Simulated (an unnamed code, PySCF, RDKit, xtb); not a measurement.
# Si4NH9: from the formula to a structure, part 2 of 3

Given the formula Si4NH9 and nothing else, which arrangement of the atoms is the most stable in the gas at 298.15 K, and what are its properties?

xtb, the unnamed code and PySCF; isolated molecules. Earlier steps stand in the parts before.

## Step 6: Third filter: density-functional geometries

3 candidates are relaxed at B3LYP/6-31G* (chosen among the lowest in one piece). The first, c982a:

The input, input.yaml:

```yaml
crystal:
  periodic: [false, false, false]
  atoms:
    - {symbol: N, position_ang: [0.103487, -0.685207, 1.847549]}
    - {symbol: Si, position_ang: [1.596192, 0.217834, 1.858876]}
    - {symbol: Si, position_ang: [1.232491, 1.776845, 0.191706]}
    - {symbol: Si, position_ang: [-0.904145, 1.177867, -0.515984]}
    - {symbol: Si, position_ang: [-1.348354, -0.607961, 0.883261]}
    - {symbol: H, position_ang: [0.079708, -1.418138, 2.539801]}
    - {symbol: H, position_ang: [1.774810, 0.728225, 3.228410]}
    - {symbol: H, position_ang: [2.689853, -0.745956, 1.647267]}
    - {symbol: H, position_ang: [1.349322, 3.159042, 0.684048]}
    - {symbol: H, position_ang: [2.261033, 1.716854, -0.859630]}
    - {symbol: H, position_ang: [-0.996920, 0.807950, -1.937690]}
    - {symbol: H, position_ang: [-1.909386, 2.246126, -0.391741]}
    - {symbol: H, position_ang: [-1.519688, -1.925786, 0.248437]}
    - {symbol: H, position_ang: [-2.475441, -0.466035, 1.820102]}
basis:
  gaussian:
    orbitals: 6-31G_st_-spherical.json
scf:
  lower_state_search: "off"
hamiltonian:
  xc: {name: B3LYP}
relax:
  f_tol: 0.003
```

The basis set 6-31G* is read from a file made from the Basis Set Exchange's data (not shown).

Started as:

```console
dft run input.yaml --threads 2 --pin off --max-ram 4350MiB --events-out events.jsonl --progress --plain --runs-dir runs
```

The log of the run:

```text
Warning: RAYON_NUM_THREADS=2 ignored (pool sized by the plan → 2); use --threads N
The last accepted step is kept in runs//last_step.txt (removed where the run ends without a failure and the disk answers)
Functional definition: B3LYP
  name "B3LYP"
  parameter a0 = 0.2
  parameter ax = 0.72
  parameter ac = 0.81
  exchange = (1 - a0 - ax)*slater_x + ax*b88_x + a0*exact_x
  correlation = (1 - ac)*vwn_rpa_c + ac*lyp_c
these checks for a lower state are left out or cut short: stability, starts, cluster_reference, orbital_swaps, neighbouring_geometries, increment
1162 factors; integrals over basis functions are off by at most 6.9e-4 eV
mean field evaluation 1: about -33141.3817 eV, gradient 5.6e1 eV
mean field evaluation 2: about -33119.0622 eV, gradient 1.0e2 eV
mean field evaluation 4: about -33147.9240 eV, gradient 3.2e0 eV
mean field evaluation 8: about -33148.0647 eV, gradient 8.2e-2 eV
mean field evaluation 16: about -33148.0647 eV, gradient 7.3e-6 eV
mean field -33148.06471987 eV, -1218.1689098898 hartree, gradient 1.9e-6 eV, S^2 0.000000; 0 other end points of the search recorded, 0 dependent functions left out
the calculation of the forces begins
reference -33148.06503439 eV, -1218.1689214485 hartree; 36, 36 occupied and 68, 68 virtual orbitals, 1162 factors
relax step   1: F+E_penalty+E_count = -33148.06471987 eV  Δ(F+E_penalty+E_count) = +0.000e0 eV  max|allowed force component| = 6.555e-1 eV/Å  Δτ_max = 0.0000 Å  (15 SCF iters, accepted)
these checks for a lower state are left out or cut short: stability, starts, cluster_reference, orbital_swaps, neighbouring_geometries, increment
1162 factors; integrals over basis functions are off by at most 7.1e-4 eV
mean field -33148.26411441 eV, -1218.1762375042 hartree, gradient 2.3e-6 eV, S^2 0.000000; 0 other end points of the search recorded, 0 dependent functions left out
the calculation of the forces begins
reference -33148.26443212 eV, -1218.1762491798 hartree; 36, 36 occupied and 68, 68 virtual orbitals, 1162 factors
relax step   2: F+E_penalty+E_count = -33148.26411441 eV  Δ(F+E_penalty+E_count) = -1.994e-1 eV  max|allowed force component| = 1.743e-1 eV/Å  Δτ_max = 0.1199 Å  (19 SCF iters, accepted)
these checks for a lower state are left out or cut short: stability, starts, cluster_reference, orbital_swaps, neighbouring_geometries, increment
1162 factors; integrals over basis functions are off by at most 7.2e-4 eV
mean field evaluation 32: about -33148.2743 eV, gradient 2.3e-6 eV
mean field -33148.27429290 eV, -1218.1766115569 hartree, gradient 2.3e-6 eV, S^2 0.000000; 0 other end points of the search recorded, 0 dependent functions left out
the calculation of the forces begins
reference -33148.27461059 eV, -1218.1766232317 hartree; 36, 36 occupied and 68, 68 virtual orbitals, 1162 factors
relax step   3: F+E_penalty+E_count = -33148.27429290 eV  Δ(F+E_penalty+E_count) = -1.018e-2 eV  max|allowed force component| = 6.940e-2 eV/Å  Δτ_max = 0.0315 Å  (20 SCF iters, accepted)
[... 5 lines left out ...]
relax step   4: F+E_penalty+E_count = -33148.27509145 eV  Δ(F+E_penalty+E_count) = -7.985e-4 eV  max|allowed force component| = 3.936e-2 eV/Å  Δτ_max = 0.0089 Å  (13 SCF iters, accepted)
[... 5 lines left out ...]
relax step   5: F+E_penalty+E_count = -33148.27518793 eV  Δ(F+E_penalty+E_count) = -9.648e-5 eV  max|allowed force component| = 5.883e-2 eV/Å  Δτ_max = 0.0037 Å  (13 SCF iters, accepted)
these checks for a lower state are left out or cut short: stability, starts, cluster_reference, orbital_swaps, neighbouring_geometries, increment
1162 factors; integrals over basis functions are off by at most 7.2e-4 eV
mean field -33148.27525045 eV, -1218.1766467462 hartree, gradient 1.8e-6 eV, S^2 0.000000; 0 other end points of the search recorded, 0 dependent functions left out
the calculation of the forces begins
reference -33148.27556797 eV, -1218.1766584147 hartree; 36, 36 occupied and 68, 68 virtual orbitals, 1162 factors
relax step   6: F+E_penalty+E_count = -33148.27525045 eV  Δ(F+E_penalty+E_count) = -6.252e-5 eV  max|allowed force component| = 1.283e-3 eV/Å  Δτ_max = 0.0014 Å  (12 SCF iters, accepted)
Total energy: -33148.27556797 eV, -1218.1766584147 hartree
Atom 0 at     0.101052    -0.753007     1.912987 Å, force     0.000120     0.001077    -0.000706 eV/Å
Atom 1 at     1.585791     0.182398     1.886039 Å, force    -0.001122    -0.000942     0.000353 eV/Å
Atom 2 at     1.247441     1.787536     0.187852 Å, force     0.000139     0.000884    -0.000592 eV/Å
Atom 3 at    -0.918894     1.182052    -0.528515 Å, force     0.000308     0.000266    -0.000429 eV/Å
Atom 4 at    -1.338525    -0.638077     0.915709 Å, force     0.000190    -0.000630     0.001283 eV/Å
Atom 5 at     0.074677    -1.489761     2.615496 Å, force    -0.000272     0.000238     0.000037 eV/Å
Atom 6 at     1.845706     0.815734     3.213531 Å, force     0.000784    -0.000042    -0.000362 eV/Å
Atom 7 at     2.771435    -0.682333     1.606175 Å, force     0.000118     0.000246     0.000083 eV/Å
Atom 8 at     1.301208     3.178470     0.720414 Å, force     0.000162    -0.000440    -0.000165 eV/Å
Atom 9 at     2.260024     1.668437    -0.899186 Å, force    -0.000188     0.000091     0.000538 eV/Å
Atom 10 at    -0.951230     0.773794    -1.961492 Å, force    -0.000182     0.000112     0.000566 eV/Å
Atom 11 at    -1.907492     2.280914    -0.337698 Å, force     0.000405    -0.000468     0.000108 eV/Å
Atom 12 at    -1.582260    -1.903376     0.159751 Å, force    -0.000100     0.000132    -0.000066 eV/Å
Atom 13 at    -2.555970    -0.421122     1.753348 Å, force    -0.000363    -0.000524    -0.000646 eV/Å
Dipole moment:    -0.003996    -0.105863     0.101648 e Å
Checks for a lower state left out: stability, starts, cluster_reference, orbital_swaps, neighbouring_geometries, increment
```

Wall time 20 s (2 threads of Arm Neoverse V2, shared host); peak memory 0.22 GiB.

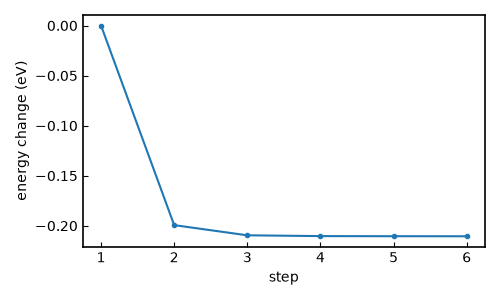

Energy along the run, all evaluated steps.

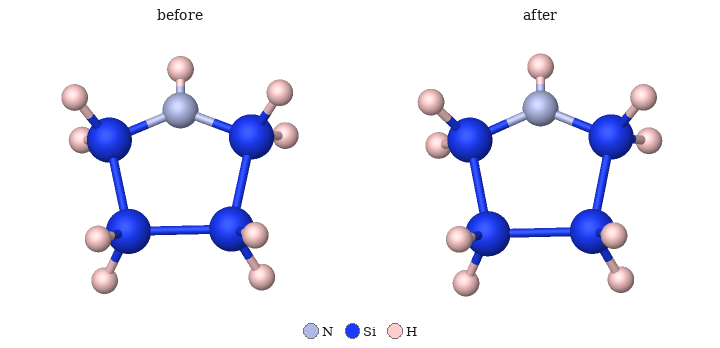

Before and after, at one scale.

After the run. Bond lengths: N1–Si2 1.755 Å, Si2–Si3 2.361 Å, Si3–Si4 2.361 Å, N1–Si5 1.755 Å, Si4–Si5 2.361 Å, N1–H6 1.018 Å, Si2–H7 1.494 Å, Si2–H8 1.494 Å, Si3–H9 1.490 Å, Si3–H10 1.490 Å, Si4–H11 1.490 Å, Si4–H12 1.490 Å, Si5–H13 1.494 Å, Si5–H14 1.494 Å. Some angles: N1–Si2–Si3 104.6°, Si2–N1–Si5 130.6°, Si2–Si3–Si4 100.1°, Si3–Si4–Si5 100.1°, N1–Si5–Si4 104.6°, N1–Si2–H7 111.1°, N1–Si2–H8 111.5°, Si3–Si2–H7 112.1°, Si3–Si2–H8 111.9°, Si2–N1–H6 114.7°.

## Step 7: After refinement

```csv
label,spin,r2SCAN-D4/def2-SVP (kcal/mol),"B3LYP/6-31G*, relaxed (kcal/mol)",time
c936a,singlet,2.0,0.0,23 s
c982a,singlet,0.0,0.1,20 s
c306ar,singlet,29.8,34.4,25 s
```

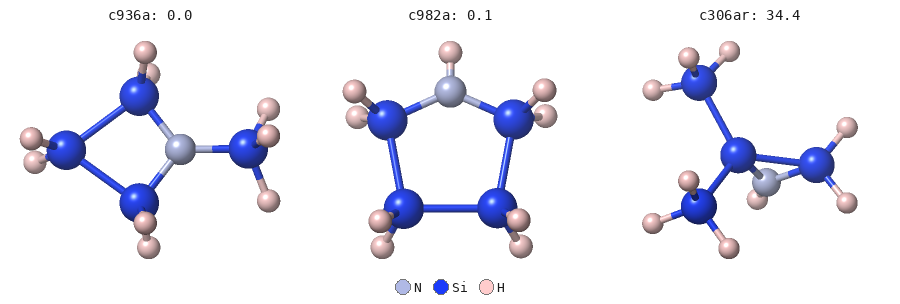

The relaxed structures, with energies at B3LYP/6-31G* in kcal/mol.

## Step 8: Are they minima? Harmonic frequencies

The lowest few in one piece go on as finalists. Harmonic vibrations at B3LYP/6-31G* test each finalist and give the zero-point energy and the thermal terms. The first, c936a:

The input, input.yaml:

```yaml
crystal:
  periodic: [false, false, false]
  atoms:
    - {symbol: "N", position_ang: [-0.760324, 1.389345, 0.723421]}
    - {symbol: Si, position_ang: [0.103623, 1.770935, 2.195408]}
    - {symbol: Si, position_ang: [-2.322502, 2.053493, 0.205271]}
    - {symbol: Si, position_ang: [-2.199939, 0.771370, -1.768330]}
    - {symbol: Si, position_ang: [-0.221800, 0.305671, -0.574791]}
    - {symbol: H, position_ang: [-0.869707, 2.078248, 3.278725]}
    - {symbol: H, position_ang: [1.001987, 2.950246, 2.041583]}
    - {symbol: H, position_ang: [0.941837, 0.607574, 2.594374]}
    - {symbol: H, position_ang: [-3.419439, 1.742644, 1.167668]}
    - {symbol: H, position_ang: [-2.299213, 3.537773, 0.044771]}
    - {symbol: H, position_ang: [-3.180296, -0.337508, -1.923360]}
    - {symbol: H, position_ang: [-2.067076, 1.505823, -3.055753]}
    - {symbol: H, position_ang: [-0.012275, -1.092500, -0.098046]}
    - {symbol: H, position_ang: [1.060276, 0.742230, -1.203326]}
basis:
  gaussian: {orbitals: 6-31G_st_-spherical.json}
hamiltonian: {xc: {name: B3LYP}}
scf: {lower_state_search: "off"}
phonons: {}
```

The basis set 6-31G* is read from a file made from the Basis Set Exchange's data (not shown).

Started as:

```console
dft run input.yaml --threads 2 --pin off --max-ram 4350MiB --events-out events.jsonl --progress --plain --runs-dir runs
```

The log of the run, cut to the lines that bear on the results:

```text
Warning: RAYON_NUM_THREADS=2 ignored (pool sized by the plan → 2); use --threads N
[... 2 set-up lines as earlier in the session ...]
[...]
1165 factors; integrals over basis functions are off by at most 7.7e-4 eV
[...]
mean field -33148.28066008 eV, -1218.1768455464 hartree, gradient 5.8e-6 eV, S^2 0.000000; 0 other end points of the search recorded, 0 dependent functions left out
[...]
Atom 13 at     1.060276     0.742230    -1.203326 Å, force     0.000496    -0.000391     0.000213 eV/Å
Dipole moment:    -0.061316    -0.028608    -0.101458 e Å
Vibrations: 38.27 55.37 147.93 162.63 293.28 360.69 383.67 403.03 453.41 481.04 560.98 597.40 646.16 670.85 674.66 694.88 725.81 745.36 852.73 924.20 925.09 945.28 964.21 972.99 980.69 1003.35 1028.37 2207.08 2210.97 2215.74 2216.54 2229.06 2235.38 2243.75 2247.59 2251.74 cm⁻¹, zero-point [...]
Checks for a lower state left out: stability, starts, cluster_reference, orbital_swaps, neighbouring_geometries, increment
```

It took 4.1 min on 2 threads of Arm Neoverse V2, shared host; peak memory 0.22 GiB.

## Step 9: c982a is a saddle point: moving off it

The lowest mode of c982a is imaginary, 37i cm⁻¹. The structure is pushed 0.25 Å along it and relaxed again.

The input, input.yaml:

```yaml
basis:
  gaussian:
    orbitals: 6-31G_st_-spherical.json
crystal:
  periodic: [false, false, false]
  atoms:
    - {symbol: N, position_ang: [0.100005, -0.744641, 1.908819]}
    - {symbol: Si, position_ang: [1.563638, 0.217346, 1.936580]}
    - {symbol: Si, position_ang: [1.285239, 1.739149, 0.130042]}
    - {symbol: Si, position_ang: [-0.948266, 1.242593, -0.474063]}
    - {symbol: Si, position_ang: [-1.323127, -0.677453, 0.861445]}
    - {symbol: H, position_ang: [0.074791, -1.492938, 2.608772]}
    - {symbol: H, position_ang: [1.725437, 0.934824, 3.237214]}
    - {symbol: H, position_ang: [2.786036, -0.628692, 1.776679]}
    - {symbol: H, position_ang: [1.477742, 3.162813, 0.553259]}
    - {symbol: H, position_ang: [2.247466, 1.431802, -0.985590]}
    - {symbol: H, position_ang: [-1.126236, 0.947616, -1.928117]}
    - {symbol: H, position_ang: [-1.898196, 2.357492, -0.096048]}
    - {symbol: H, position_ang: [-1.453086, -1.919812, 0.033321]}
    - {symbol: H, position_ang: [-2.567785, -0.581993, 1.683473]}
hamiltonian:
  xc: {name: B3LYP}
scf:
  lower_state_search: off
relax:
  f_tol: 0.003
```

The basis set 6-31G* is read from a file made from the Basis Set Exchange's data (not shown).

Started as:

```console
dft run input.yaml --threads 2 --pin off --max-ram 4350MiB --events-out events.jsonl --progress --plain --runs-dir runs
```

The log of the run, cut to the lines that bear on the results:

```text
Warning: RAYON_NUM_THREADS=2 ignored (pool sized by the plan → 2); use --threads N
[...]
[... 2 set-up lines as earlier in the session ...]
[...]
1161 factors; integrals over basis functions are off by at most 7.2e-4 eV
[...]
mean field -33148.26337544 eV, -1218.1762103474 hartree, gradient 2.6e-6 eV, S^2 0.000000; 0 other end points of the search recorded, 0 dependent functions left out
[...]
Atom 10 at    -1.313422     1.188389    -1.832474 Å, force    -0.000094    -0.000066     0.000030 eV/Å
Atom 11 at    -1.807574     2.388799     0.206640 Å, force     0.000601    -0.000799    -0.000487 eV/Å
Atom 12 at    -1.285955    -1.891465    -0.121507 Å, force    -0.000135     0.000336     0.000207 eV/Å
Atom 13 at    -2.547467    -0.770859     1.564709 Å, force     0.000305     0.000084    -0.000173 eV/Å
Dipole moment:    -0.003061    -0.109408     0.100675 e Å
Checks for a lower state left out: stability, starts, cluster_reference, orbital_swaps, neighbouring_geometries, increment
```

It took 75 s on 2 threads of Arm Neoverse V2, shared host; peak memory 0.22 GiB.

The energy changes by -0.16 kcal/mol.

## Step 10: Zero-point energy and free-energy terms

At 298.15 K and 1 atm, ideal gas, rigid rotor and harmonic oscillator:

```csv
label,SMILES,spin,point group,lowest mode (cm⁻¹),zero-point (kcal/mol),G − E (kcal/mol)
c982a,N1[SiH2][SiH2][SiH2][SiH2]1,singlet,C2,36,53.9,32.2
c936a,[SiH3]N1[SiH2][SiH2][SiH2]1,singlet,Cs,38,52.5,30.7
c306ar,[SiH3][Si]1([SiH3])N[SiH2]1,singlet,Cs,63,52.4,29.6
```

Chiral structures get −RT ln 2 for their mirror image.

## Step 11: The final energy

Each finalist gets a single point at CCSD(T)/def2-SVP + MP2/def2-TZVPP - MP2/def2-SVP.

c982a, CCSD(T)/def2-SVP:

The input, input.yaml:

```yaml
crystal:
  periodic: [false, false, false]
  atoms:
    - {symbol: "N", position_ang: [0.107160, -0.760580, 1.895918]}
    - {symbol: Si, position_ang: [1.510004, 0.292300, 1.978829]}
    - {symbol: Si, position_ang: [1.309221, 1.654359, 0.063598]}
    - {symbol: Si, position_ang: [-0.976954, 1.301274, -0.385634]}
    - {symbol: Si, position_ang: [-1.265502, -0.716220, 0.801742]}
    - {symbol: H, position_ang: [0.087163, -1.509479, 2.585290]}
    - {symbol: H, position_ang: [1.523719, 1.111370, 3.229008]}
    - {symbol: H, position_ang: [2.768939, -0.509741, 1.999582]}
    - {symbol: H, position_ang: [1.679646, 3.076305, 0.308874]}
    - {symbol: H, position_ang: [2.154680, 1.133653, -1.048787]}
    - {symbol: H, position_ang: [-1.313422, 1.188389, -1.832474]}
    - {symbol: H, position_ang: [-1.807574, 2.388799, 0.206640]}
    - {symbol: H, position_ang: [-1.285955, -1.891465, -0.121507]}
    - {symbol: H, position_ang: [-2.547467, -0.770859, 1.564709]}
basis:
  gaussian:
    orbitals: def2-SVP
correlation:
  method: ccsd_t
  frozen_orbitals: {Si: 5, H: 0, "N": 1}
```

Started as:

```console
dft run input.yaml --threads 2 --pin off --max-ram 4350MiB --events-out events.jsonl --progress --plain --runs-dir runs
```

The log of the run, cut to the lines that bear on the results:

```text
Warning: RAYON_NUM_THREADS=2 ignored (pool sized by the plan → 2); use --threads N
Functional definition: HF
  name "HF"
[...]
1277 factors; integrals over basis functions are off by at most 1.2e-3 eV
[...]
mean field -33063.36865990 eV, -1215.0563870950 hartree, gradient 3.0e-6 eV, S^2 0.000000; 0 other end points of the search recorded, 0 dependent functions left out
21 core orbitals not correlated: weight in the atoms' cores, before any rotation towards them, 1.000 or more for the frozen orbitals, at most 0.000 for the correlated occupied ones
reference -33063.36865990 eV, -1215.0563870950 hartree; 15, 15 occupied and 95, 95 virtual orbitals, 1277 factors
second order -15.17020058 eV of doubles, -0.00000000 eV of singles
cycle   1  -16.67267314 eV  change    -1.5e0 eV  update   1.1e-1
[...]
cycle   9  -17.37424511 eV  change   -1.0e-5 eV  update   2.2e-5
perturbative correction -0.53156455 eV, -0.0195346368 hartree
Total energy: -33081.27446955 eV, -1215.7144134629 hartree
```

It took 17 s on 2 threads of Arm Neoverse V2, shared host; peak memory 0.68 GiB.

## Step 12: c982a at MP2/def2-TZVPP

The input, input.yaml:

```yaml
crystal:
  periodic: [false, false, false]
  atoms:
    - symbol: N
      position_ang: [0.107160, -0.760580, 1.895918]
    - symbol: Si
      position_ang: [1.510004, 0.292300, 1.978829]
    - symbol: Si
      position_ang: [1.309221, 1.654359, 0.063598]
    - symbol: Si
      position_ang: [-0.976954, 1.301274, -0.385634]
    - symbol: Si
      position_ang: [-1.265502, -0.716220, 0.801742]
    - symbol: H
      position_ang: [0.087163, -1.509479, 2.585290]
    - symbol: H
      position_ang: [1.523719, 1.111370, 3.229008]
    - symbol: H
      position_ang: [2.768939, -0.509741, 1.999582]
    - symbol: H
      position_ang: [1.679646, 3.076305, 0.308874]
    - symbol: H
      position_ang: [2.154680, 1.133653, -1.048787]
    - symbol: H
      position_ang: [-1.313422, 1.188389, -1.832474]
    - symbol: H
      position_ang: [-1.807574, 2.388799, 0.206640]
    - symbol: H
      position_ang: [-1.285955, -1.891465, -0.121507]
    - symbol: H
      position_ang: [-2.547467, -0.770859, 1.564709]
basis:
  gaussian:
    orbitals: def2-TZVPP
correlation:
  method: mp2
  frozen_orbitals: {Si: 5, H: 0, "N": 1}
```

Started as:

```console
dft run input.yaml --threads 2 --pin off --max-ram 4350MiB --events-out events.jsonl --progress --plain --runs-dir runs
```

The log of the run, cut to the lines that bear on the results:

```text
Warning: RAYON_NUM_THREADS=2 ignored (pool sized by the plan → 2); use --threads N
[... 2 set-up lines as earlier in the session ...]
[...]
1849 factors; integrals over basis functions are off by at most 1.1e-3 eV
[...]
mean field -33076.43436274 eV, -1215.5365428181 hartree, gradient 2.4e-6 eV, S^2 0.000000; 0 other end points of the search recorded, 0 dependent functions left out
21 core orbitals not correlated: weight in the atoms' cores, before any rotation towards them, 1.000 or more for the frozen orbitals, at most 0.000 for the correlated occupied ones
reference -33076.43436274 eV, -1215.5365428181 hartree; 15, 15 occupied and 289, 289 virtual orbitals, 1849 factors
second order -19.03143603 eV of doubles, -0.00000000 eV of singles
Total energy: -33095.46579877 eV, -1216.2359351923 hartree
```

Run time: 14 s. Hardware: 2 threads of Arm Neoverse V2, shared host; peak memory 1 GiB.

## Step 13: c936a at CCSD(T)/def2-SVP

The input, input.yaml:

```yaml
crystal:
  periodic: [false, false, false]
  atoms:
    - {symbol: N, position_ang: [-0.760324, 1.389345, 0.723421]}
    - {symbol: Si, position_ang: [0.103623, 1.770935, 2.195408]}
    - {symbol: Si, position_ang: [-2.322502, 2.053493, 0.205271]}
    - {symbol: Si, position_ang: [-2.199939, 0.771370, -1.768330]}
    - {symbol: Si, position_ang: [-0.221800, 0.305671, -0.574791]}
    - {symbol: H, position_ang: [-0.869707, 2.078248, 3.278725]}
    - {symbol: H, position_ang: [1.001987, 2.950246, 2.041583]}
    - {symbol: H, position_ang: [0.941837, 0.607574, 2.594374]}
    - {symbol: H, position_ang: [-3.419439, 1.742644, 1.167668]}
    - {symbol: H, position_ang: [-2.299213, 3.537773, 0.044771]}
    - {symbol: H, position_ang: [-3.180296, -0.337508, -1.923360]}
    - {symbol: H, position_ang: [-2.067076, 1.505823, -3.055753]}
    - {symbol: H, position_ang: [-0.012275, -1.092500, -0.098046]}
    - {symbol: H, position_ang: [1.060276, 0.742230, -1.203326]}
basis:
  gaussian: {orbitals: def2-SVP}
correlation: {method: ccsd_t, frozen_orbitals: {Si: 5, H: 0, "N": 1}}
```

Started as:

```console
dft run input.yaml --threads 2 --pin off --max-ram 4350MiB --events-out events.jsonl --progress --plain --runs-dir runs
```

The log of the run, cut to the lines that bear on the results:

```text
Warning: RAYON_NUM_THREADS=2 ignored (pool sized by the plan → 2); use --threads N
[... 2 set-up lines as earlier in the session ...]
[...]
1268 factors; integrals over basis functions are off by at most 1.2e-3 eV
[...]
mean field -33063.49631512 eV, -1215.0610783378 hartree, gradient 2.3e-6 eV, S^2 0.000000; 0 other end points of the search recorded, 0 dependent functions left out
21 core orbitals not correlated: weight in the atoms' cores, before any rotation towards them, 1.000 or more for the frozen orbitals, at most 0.000 for the correlated occupied ones
reference -33063.49631512 eV, -1215.0610783378 hartree; 15, 15 occupied and 95, 95 virtual orbitals, 1268 factors
second order -15.16668107 eV of doubles, -0.00000000 eV of singles
cycle   1  -16.57502453 eV  change    -1.4e0 eV  update   1.1e-1
[...]
cycle   9  -17.31191715 eV  change   -7.5e-6 eV  update   2.1e-5
perturbative correction -0.53462251 eV, -0.0196470147 hartree
Total energy: -33081.34285477 eV, -1215.7169265733 hartree
```

Wall time 17 s (2 threads of Arm Neoverse V2, shared host); peak memory 0.68 GiB.

[end of part 2 of 3]
